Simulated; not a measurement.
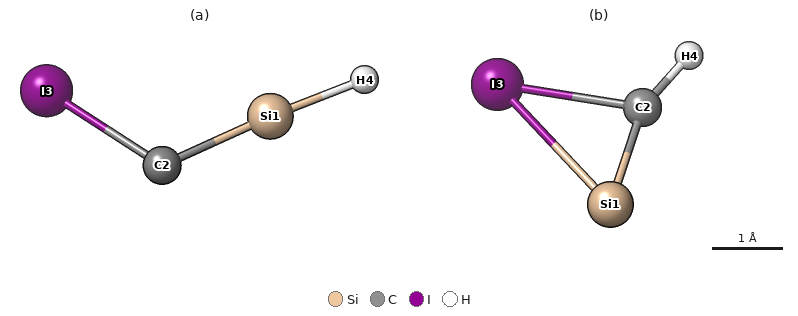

The structure of CHISi before (left) and after (right) a relaxation, at one scale.

A ball-and-stick model, seen at a tilt.

These are results of RKS PBE0-D4/def2-TZVP, not measurements.

The input:
```yaml
crystal:
  periodic: [false, false, false]
  atoms:
    - {symbol: Si, position_ang: [0.097840, 0.291190, -0.813280]}
    - {symbol: C, position_ang: [-0.381770, -1.011350, 0.204810]}
    - {symbol: I, position_ang: [-0.194360, -0.625120, 2.355460]}
    - {symbol: H, position_ang: [0.478290, 1.345280, -1.747000]}
basis:
  gaussian: {orbitals: def2-TZVP}
hamiltonian: {xc: pbe0, dispersion: d4}
relax: {f_tol: 0.005, max_steps: 200}
```

Command:
```bash
dft run in.yaml --threads 2 --pin off --events-out ev --progress --plain --max-ram 4352MiB
```

Question: What changed between the two?

Answer: The energy falls by 3.141 eV in 29 accepted moves (30 points after the start). The largest force component goes from 2.2 to 0.00065 eV/Å. The line search rejected the trial step at point 19 of the run, counted from 0. The atom that moves furthest after the best rigid fit is Si1 (1.68 Å). By element the largest moves are Si 1.68 Å, C 1.48 Å, H 1.19 Å, I 0.75 Å. Some distances before and after: C2–H4 3.179 → 1.079 Å, Si1–H4 1.459 → 2.730 Å, Si1–I3 3.311 → 2.746 Å, C2–I3 2.193 → 2.174 Å. New bonds form: C2–H4 (3.18 → 1.08 Å). Bonds break: Si1–H4 (1.46 → 2.73 Å). Among the angles between lasting bonds that change: Si1–C2–I3 115.0° → 89.4°. The run took 65 s on 2 threads of Arm Neoverse V2 (shared host).
